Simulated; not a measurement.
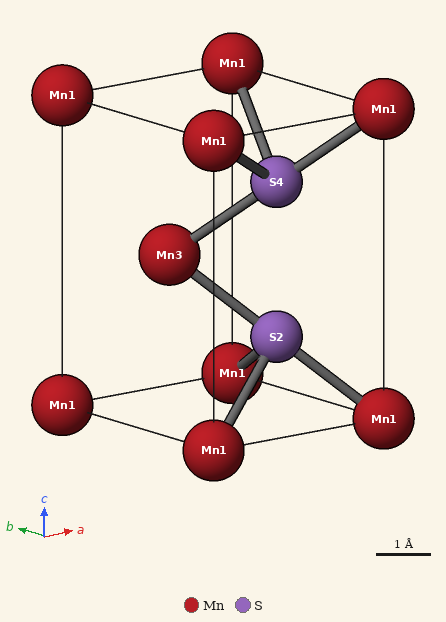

**Figure 1.** The input geometry (ball-and-stick view of the cell of the calculation, seen at an oblique angle; atoms are numbered from 1 in the order of the input).

**Single-point calculation of MnS**

System: MnS (4 atoms in the cell).
Method: DFT, PBE, plane waves, PAW, spin-polarised.

The structure was built on a prototype by a generator; it need not be a known phase. Figures and captions count atoms from 1; the log counts them from 0 in places.

Input file:
```yaml
crystal:
  lattice:
    - [3.4823690875, 0.0, 0.0]
    - [-1.7411845438, 3.0158200951, 0.0]
    - [0.0, 0.0, 6.36455092]
  atoms:
    - { symbol: Mn, position: [0.0, 0.0, 0.0], spin: 4.4 }
    - { symbol: S, position: [0.6666666667, 0.3333333333, 0.25] }
    - { symbol: Mn, position: [0.3333333333, 0.6666666667, 0.5], spin: 4.4 }
    - { symbol: S, position: [0.6666666667, 0.3333333333, 0.75] }
basis:
  ecutwfc: 420
kpoints:
  mp_grid: { grid: [21, 21, 12] }
hamiltonian:
  xc: pbe
scf:
  occupations: { method: tetrahedron_uncorrected }
  lower_state_search: "off"
output:
  forces: true
  eigenvalues: true
  stress: true
magnetization:
  spin_polarized: true
```

Hardware: 2 threads of Intel Xeon (Granite Rapids), 128 GiB of memory available, shared host.

Run as:
```bash
dft run input.yaml --threads 2 --pin off --max-ram 4096MiB --backend cpu --events-out ev --progress --plain --runs-dir out
```

What the program printed:
```
Engine: dft, x86_64-unknown-linux-gnu
Pseudopotentials: kind: paw
Pseudopotential: Mn, paw, valence charge 15, recommended cutoff 420 eV (normal), Mn.paw
Pseudopotential: S, paw, valence charge 6, recommended cutoff 420 eV (normal), S.paw
Functional definition: PBE
  parameter kappa = 0.804
  parameter beta = 0.06672455060314922
  exchange = pbe_x(kappa = kappa, mu = beta*pi^2/3)
  correlation = pbe_c(beta = beta)
Crystal: 4 atoms, lattice volume = 66.842 Å³
Basis set: ecut = 420 eV, 1311 PW (Γ), exchange–correlation on 48×48×90 points (8 copies of the dense FFT grid, shifted against one another)
Bands: 31, of which v1, the nominal top of the filled ones, is band 21 counted from 1 (20 counted from 0)
Symmetry: 24 space group operations
Space group: P63/mmc (ITA 194), of the structure as read, at distance tolerance 4.1e-5 Å
Magnetic group: BNS 194.263 (UNI 1493), of the structure as read, at distance tolerance 4.1e-5 Å
k-points: 336 of 5292
Non-local potential: Mn, projectors of the file, l = 0: 3, l = 1: 2, l = 2: 3, l = 3: 1
Non-local potential: S, projectors of the file, l = 0: 2, l = 1: 2, l = 2: 2
PAW form: soft (Blöchl's): semilocal exchange-correlation on the pseudo side does not see the compensation charge
PAW one-centre angular grid: Mn, 590 points (default); XC on 64 Gauss nodes
PAW one-centre angular grid: S, 110 points (default); XC on 64 Gauss nodes
Initial density: superposition of atomic densities (chi_scale 0.1, normalization cell, long waves kept (reshape's long-wave potential 0.00 eV rms))
Starting moments: Σ|m| = 8.8 μB on 2 of 4 sites
Initial wavefunctions: pseudopotential atomic-orbital guess
Functional: x = pbe(κ = 0.804, μ = 0.2195149727645171), c = pbe(β = 0.06672455060314922)
SCF iter   1: F=—  HF=-9605.500282 eV  |F-HF|=—  |Δ(HF+E_count)|=         —  Δρ=1.08e-1 (↑6.09e-2 ↓1.08e-1)  dr2=1.95e1  dr2_m=4.68e-1  M=7.174 μB ∫|m|=7.265 μB  β_m=0.30  ethr=3.10e-3  ⟨swp⟩=5.0  Hψ=77742  notcnv=0
preconditioner: auto → Kerker (q_TF=auto, 2.525 Å⁻¹)  [metal: no gap  n_scr=22 (ndim 8)  ℏωp=23.2 eV  f_vac=0.000]
spin=Collinear: Kerker preconditioning applied to the charge; magnetization (m = ρ↑ − ρ↓) channel mixes plain (no charge-response kernel on spin).
SCF iter   2: F=—  HF=-9603.099968 eV  |F-HF|=—  |Δ(HF+E_count)|=    2.40e0  Δρ=1.15e-2 (↑1.15e-2 ↓9.85e-3)  dr2=1.77e-1  dr2_m=9.04e-3  M=8.738 μB ∫|m|=8.740 μB  β_m=0.30  ethr=3.10e-3  ⟨swp⟩=3.0  Hψ=48254  notcnv=0  defer=1915
Mixer restart at iter 2: flushing history
spin-set hold released at iteration 2 (the charge has settled, or the pull on large starting moments outlasts its swing): the magnetisation degrees of freedom join the quasi-Newton model from the next iteration; the mixer history was flushed
SCF iter   3: F=—  HF=-9603.052286 eV  |F-HF|=—  |Δ(HF+E_count)|=   4.77e-2  Δρ=8.80e-3 (↑8.80e-3 ↓7.50e-3)  dr2=1.27e-1  dr2_m=5.82e-3  M=8.756 μB ∫|m|=8.760 μB  β_m=0.59  ethr=4.21e-4  ⟨swp⟩=2.6  Hψ=34982  notcnv=0  defer=1773
SCF iter   4: F=—  HF=-9603.041068 eV  |F-HF|=—  |Δ(HF+E_count)|=   1.12e-2  Δρ=4.74e-3 (↑4.40e-3 ↓4.74e-3)  dr2=4.24e-2  dr2_m=7.46e-4  M=8.844 μB ∫|m|=8.851 μB  β_m=0.58  ethr=3.01e-4  ⟨swp⟩=2.4  Hψ=31075  notcnv=0  defer=1773
SCF iter   5: F=—  HF=-9603.042535 eV  |F-HF|=—  |Δ(HF+E_count)|=   1.47e-3  Δρ=1.77e-3 (↑1.41e-3 ↓1.77e-3)  dr2=7.45e-3  dr2_m=1.58e-4  M=8.841 μB ∫|m|=8.849 μB  β_m=0.79  ethr=1.01e-4  ⟨swp⟩=2.5  Hψ=33776  notcnv=0  defer=1767
SCF iter   6: F=—  HF=-9603.043270 eV  |F-HF|=—  |Δ(HF+E_count)|=   7.35e-4  Δρ=6.45e-4 (↑4.27e-4 ↓6.45e-4)  dr2=8.05e-4  dr2_m=1.83e-5  M=8.834 μB ∫|m|=8.843 μB  β_m=0.90  ethr=1.77e-5  ⟨swp⟩=2.2  Hψ=32146  notcnv=0  defer=1755
SCF iter   7: F=—  HF=-9603.043420 eV  |F-HF|=—  |Δ(HF+E_count)|=   1.50e-4  Δρ=1.15e-4 (↑1.00e-4 ↓1.15e-4)  dr2=3.00e-5  dr2_m=1.09e-6  M=8.836 μB ∫|m|=8.845 μB  β_m=0.95  ethr=1.92e-6  ⟨swp⟩=2.2  Hψ=29250  notcnv=0  defer=1754
SCF iter   8: F=—  HF=-9603.043434 eV  |F-HF|=—  |Δ(HF+E_count)|=   1.40e-5  Δρ=3.99e-5 (↑3.99e-5 ↓2.45e-5)  dr2=1.76e-6  dr2_m=1.27e-7  M=8.836 μB ∫|m|=8.845 μB  β_m=0.97  ethr=7.14e-8  ⟨swp⟩=2.2  Hψ=32763  notcnv=0  defer=1752
SCF iter   9: F=—  HF=-9603.043435 eV  |F-HF|=—  |Δ(HF+E_count)|=   1.21e-6  Δρ=1.09e-5 (↑6.03e-6 ↓1.09e-5)  dr2=1.67e-7  dr2_m=7.36e-9  M=8.836 μB ∫|m|=8.845 μB  β_m=0.99  ethr=4.19e-9  ⟨swp⟩=2.6  Hψ=32541  notcnv=0  defer=1752
iter 10 met the thresholds in force, and the SCF goes on: an eigenvalue changes by 44.80 meV, over its tolerance of 10.00 meV (output.eigenvalues, Limitations)
SCF iter  10: F=-9603.043435 eV  HF=-9603.043435 eV  |F-HF|=6.84e-9  |Δ(HF+E_count)|=   2.28e-8  Δρ=3.45e-6 (↑3.45e-6 ↓2.08e-6)  dr2=1.72e-8  dr2_m=5.85e-10  M=8.836 μB ∫|m|=8.845 μB  β_m=0.99  ethr=2.38e-10  ⟨swp⟩=7.2  Hψ=76862  notcnv=0
iter 11 met the thresholds in force, and the SCF goes on: an eigenvalue changes by 44.80 meV, over its tolerance of 10.00 meV (output.eigenvalues, Limitations)
SCF iter  11: F=-9603.043435 eV  HF=-9603.043435 eV  |F-HF|=7.64e-10  |Δ(HF+E_count)|=  8.97e-10  Δρ=6.99e-7 (↑5.64e-7 ↓6.99e-7)  dr2=1.37e-9  dr2_m=6.79e-12  M=8.836 μB ∫|m|=8.845 μB  β_m=1.00  ethr=4.10e-11  ⟨swp⟩=2.0  Hψ=64703  notcnv=0
SCF iter  12: F=-9603.043435 eV  HF=-9603.043435 eV  |F-HF|=7.28e-12  |Δ(HF+E_count)|=  9.46e-11  Δρ=1.52e-7 (↑1.28e-7 ↓1.52e-7)  dr2=6.76e-11  dr2_m=1.57e-12  M=8.836 μB ∫|m|=8.845 μB  ethr=3.26e-12  ⟨swp⟩=1.0  Hψ=53173  notcnv=0
SCF 1 converged in 12 iterations: F = -9603.043435 eV  dr2 = 6.76e-11
  greatest PAW one-centre occupation: 1.003 electrons in one spin orbital (limit 2), on the Mn atom at site 2 (counted from 0), in its partial waves of l = 1
```

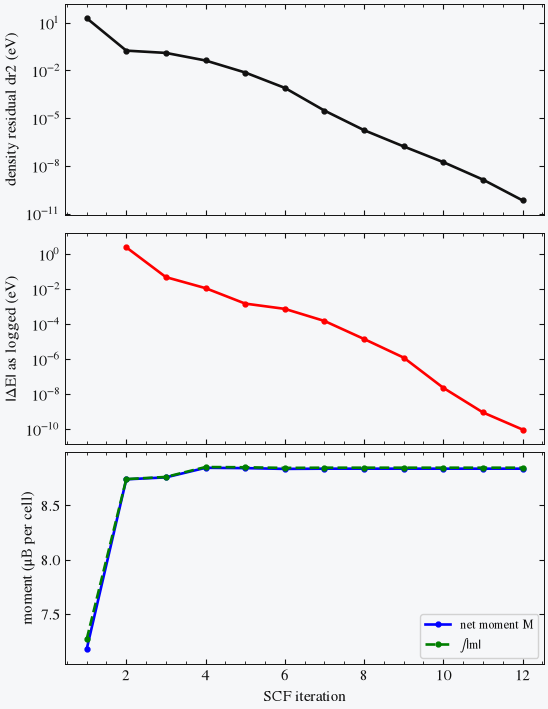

**Figure 2.** Convergence of the self-consistent field: density residual dr2, size of the energy change and magnetic moment against the SCF iteration. The residual falls at every step. The net moment goes from 7.2 to 8.8 μB per cell.

```
SCF converged after 12 iterations
an eigenvalue changed by more than its tolerance at an iteration that met the thresholds in force, so the SCF went on 2 times: the last check found none over its tolerance
Magnetization: 8.8358 μB (25.4179 up, 16.5821 down)
Absolute magnetization: 8.8446 μB (∫|ρ↑−ρ↓|, with the PAW one-centre terms)
Spin contamination: 0.1263 ħ² per cell (⟨S²⟩ above its minimum at these occupations)
Per-site moments (μB) at R_I (Å): [(3.9932386893631113, 1.0576436797257531), (0.09850609844992762, 1.0576436797257531), (3.9932386893631096, 1.0576436797257531), (0.09850609844992832, 1.0576436797257531)]
Free energy (F): -9603.043435 eV
Harris-Foulkes:  -9603.043435 eV  (|F-HF|=7.28e-12)
Internal energy: -9603.043428 eV  (E = F + TS)
E sigma→0 (E₀):  -9603.043435 eV
Entropy (-TS):   -0.000007 eV (-0.002 meV/atom)
Fermi energy:    11.044732 eV
--- Per-component energies (eV) ---
  E_band       = -561.848245
  E_kinetic    = 815.687360
  E_local      = -4805.007642  (includes V_loc(G=0)·N_el)
  E_nonlocal   = 560.051145
  E_hartree    = 1977.432231
  E_xc         = -417.257599
  E_vxc        = -460.139827  (∫ρ·V_xc dr)
  E_paw        = -3813.825390  (= ΣΔE_a)
  E_vpaw       = -627.303655  (= ΣTr[D̂ρ^β])
  E_aug_tail   = -0.000015  (compensation charges beyond the density's cutoff)
  E_ewald      = -3920.123518
  E_smearing   = -0.000007  (= −TS)
  E_closure    = -0.000000  (closes the sum)
  Σ components = -9603.043435   (vs F -9603.043435, Δ=0.00e0)
--- Forces (eV/Å), atoms counted from 1 ---
  atom   1  Mn    -0.00000000    -0.00000000     0.00000000
  atom   2  S     -0.00000000     0.00000000     0.00000000
  atom   3  Mn     0.00000000     0.00000000     0.00000000
  atom   4  S      0.00000000    -0.00000000     0.00000000
  max |Σ_I F_I| component: 9.25e-18 eV/Å
--- Stress (GPa, compression-positive) ---
       -0.135525       0.000000       0.000000
        0.000000      -0.135525       0.000000
        0.000000       0.000000       0.116799
  P = ⅓ Tr σ = -0.0514 GPa (-0.514 kbar)
--- Band table (eV; the first three rows and the last of 672) ---
  k-point 0 ↑: bands = ["-70.6216", "-70.6212", "-39.4329", "-39.4258", "-39.3453", "-39.3453", "-39.3446", "-39.3446", "-3.8957", "-2.5022", "3.3386", "6.8591", "6.8591", "7.5122", "7.5122", "7.5507", "7.8922", "7.8922", "7.9965", "7.9965", "8.5122", "9.1645", "10.8909", "10.8909", "11.0639", "11.0639", "12.7224", "16.2844", "17.4321", "17.4321", "17.6111"]
  k-point 1 ↑: bands = ["-70.6215", "-70.6212", "-39.4328", "-39.4259", "-39.3453", "-39.3453", "-39.3446", "-39.3446", "-3.8780", "-2.5362", "3.4093", "6.8633", "6.8633", "7.4761", "7.4761", "7.4908", "7.9240", "7.9240", "8.0053", "8.0053", "8.5123", "9.0845", "10.8869", "10.8869", "11.0512", "11.0512", "12.8242", "16.1325", "17.4814", "17.4814", "17.6890"]
  k-point 2 ↑: bands = ["-70.6215", "-70.6212", "-39.4324", "-39.4262", "-39.3453", "-39.3453", "-39.3447", "-39.3447", "-3.8252", "-2.6322", "3.6147", "6.8763", "6.8763", "7.2965", "7.3940", "7.3940", "7.9921", "7.9921", "8.0300", "8.0300", "8.5125", "8.9067", "10.8760", "10.8760", "11.0163", "11.0163", "13.0829", "15.8104", "17.6256", "17.6256", "17.9149"]
  k-point 335 ↓: bands = ["-66.2160", "-66.2160", "-35.0900", "-35.0900", "-35.0439", "-35.0439", "-35.0423", "-35.0423", "-1.8716", "-1.8716", "5.7428", "5.7428", "6.2339", "6.2339", "6.9730", "6.9730", "11.7693", "11.7693", "12.1513", "12.1513", "12.3643", "12.3643", "12.7655", "12.7655", "13.4515", "13.4515", "15.8708", "15.8708", "17.8353", "17.8353", "20.3517"]
```

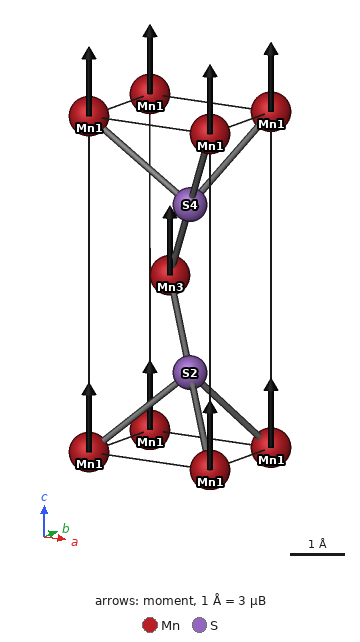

**Figure 3.** Magnetic moments of the sites as black arrows (ball-and-stick view of the cell of the calculation, seen slightly off an axis; atoms are numbered from 1 in the order of the input); small moments hardly show. The run is collinear, so the axis drawn is arbitrary. Site moments: Mn1, Mn3 (3.99 μB); S2, S4 (0.10 μB). They are counted near the atoms and needn't add up to the moment of the cell.

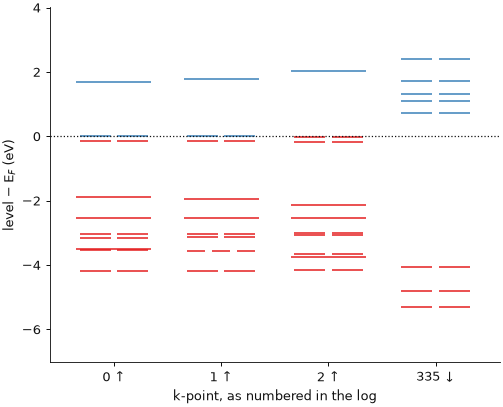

**Figure 4.** Kohn–Sham levels near the Fermi level (dotted) at the few k-points that the log prints; levels within 0.02 eV of each other stand side by side. The system is metallic on the full mesh.

Results in brief:

```csv
quantity,value
outcome,converged
space group (tolerance 0.01 Å),P6₃/mmc (194)
electrons treated,42
free energy,−9603.0434 eV
Fermi energy,11.045 eV
gap on the k-point mesh,none (metallic)
net moment of the cell,8.84 μB
integrated absolute moment,8.84 μB
pressure,−0.05 GPa
largest force (length of the vector),under 0.001 eV/Å
wall time,29 s (CPU time 55 s)
peak memory,1.2 GiB
```

Notes:

Settings chosen away from the usual ones: scf.occupations.width removed; scf.occupations.method set to tetrahedron_uncorrected (from gaussian).
